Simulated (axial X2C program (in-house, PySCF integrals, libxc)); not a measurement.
# Relativistic diatomic calculation, with input and output: VP⁺

VP⁺, single determinant with M_S = 1/2 and |Λ| = 2. Computed at this level: PBE0, spin-free X2C-1e, V dyall-cv3z, P dyall-v3z (cores contracted) (axial X2C program (in-house, PySCF integrals, libxc)).

**The input**
```
{"zs": [23, 15], "q": 1, "bas": ["dyall-cv3z", "dyall-v3z"], "levels": ["PBE0", "HF", "r2SCAN0"], "cc": true, "r0": 2.14, "thr": -2.0, "nmax": 90, "npts": 10, "nst": 2, "ntry": 6}
```

The line is the task of a batch: nuclear charges, charge, bases, the levels to run, a first guess of the distance and further settings. This report covers PBE0 without spin-orbit coupling. The log is that of the reference distance 2.184 Å.

Hardware: 1 thread of AMD EPYC (Zen 3), 192 GiB of memory available, shared host.

Launched within a batch (the task file carries these settings):
```bash
python <driver script> task.json out
```

**The program's output**
```
spin-free X2C-1e  PBE0
basis functions 162  fitting functions 932  grid points 5079
iter        total energy     max residual
   1      -1288.524018882     4.05e+00
   2      -1289.794476161     2.90e+00
   3      -1290.642607833     1.17e+00
   4      -1290.707585312     2.41e-01
   5      -1290.725613117     1.66e-01
   6      -1290.786258785     9.60e-02
   7      -1290.795598325     4.54e-02
   8      -1290.796678132     2.03e-02
   9      -1290.796920746     8.66e-03
  10      -1290.797097684     3.03e-03
  11      -1290.797225239     5.22e-03
  12      -1290.797267638     1.47e-03
  13      -1290.797304579     1.26e-03
  14      -1290.797323829     1.47e-03
  15      -1290.797339720     9.51e-04
  16      -1290.797348100     5.24e-04
  17      -1290.797350120     2.71e-04
  18      -1290.797350456     2.92e-04
  19      -1290.797350529     9.69e-05
  20      -1290.797350547     2.79e-05
  21      -1290.797350553     2.35e-05
  22      -1290.797350556     6.81e-06
converged
one-electron -1934.57462529  Coulomb 628.70232220  exact exchange -16.78460607  xc functional -51.73299532  nuclear repulsion 83.59255392
```

**The points of the curve**

```tsv
R (Å)	E (hartree)	dipole (D; origin at the first atom, positive when the second is positive)	highest filled (eV)	lowest empty (eV)
2.053	−1290.794549	−1.08	−12.58	−9.14
2.119	−1290.796747	−1.06	−12.49	−9.12
2.184	−1290.797351	−1.02	−12.39	−9.10
2.260	−1290.796486	−0.97	−12.29	−9.09
2.337	−1290.794309	−0.89	−12.20	−9.08
```

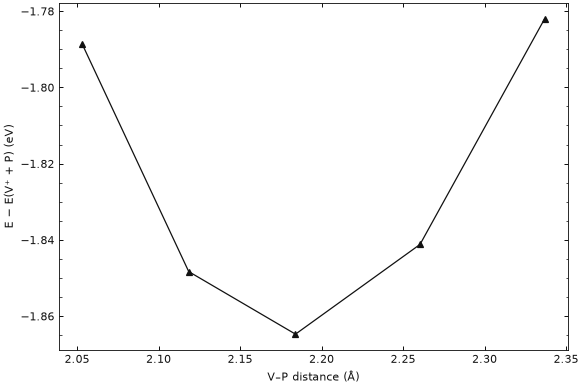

Fig. 1: Energy at 5 bond lengths, for one set of occupations held fixed; the line joins the points. A polynomial of degree 3 through 5 points gives rₑ = 2.180 Å, ωₑ = 337.6 cm⁻¹ and Bₑ = 0.1841 cm⁻¹. The minimum lies 1.86 eV below V⁺ + P, each computed as one determinant at the same level.

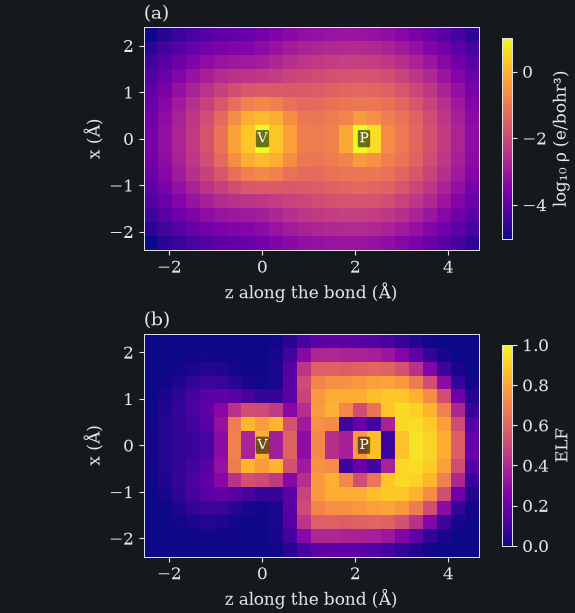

Fig. 2: (a) electron density on a logarithmic scale; (b) electron localisation function, in a plane that holds the axis, at 2.18 Å, on points 0.3 Å apart (one half computed, the other mirrored); the structure near the nuclei is finer than these points.

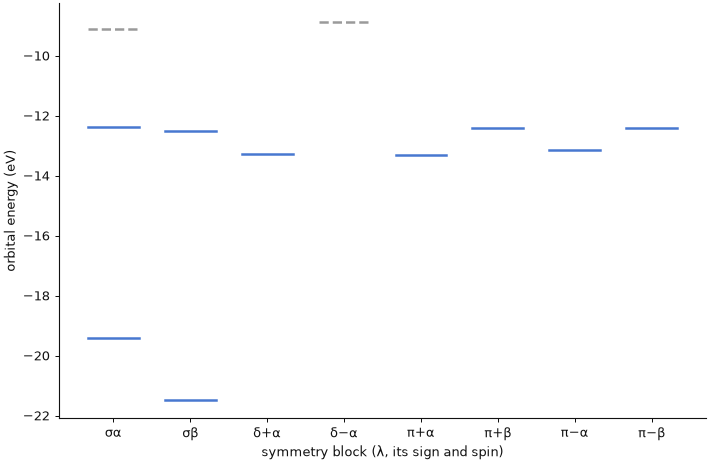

Fig. 3: Orbital energies near the frontier at 2.18 Å, filled (solid) and empty (dashed); a label such as π−α means λ = −1 and α spin. The highest filled orbital (σα; 42 % P p, 42 % V d) lies at −12.39 eV, the lowest empty one (σα; 48 % V s, 36 % V d) at −9.10 eV.

**Results in brief**

```tsv
quantity	value
outcome	converged
bond length rₑ	2.180 Å
ωₑ	337.6 cm⁻¹
energy at the minimum	−1290.79735 hartree
depth below the fragments	1.86 eV
largest ⟨S²⟩ along the curve	2.50
wall time	9.5 s
peak memory	0.53 GiB
```

**Notes**

⟨S²⟩ reaches 2.50 where a pure state of this multiplicity has 0.75, so the determinant is spin-contaminated. Caveats: 5 of the 10 points asked for were kept.
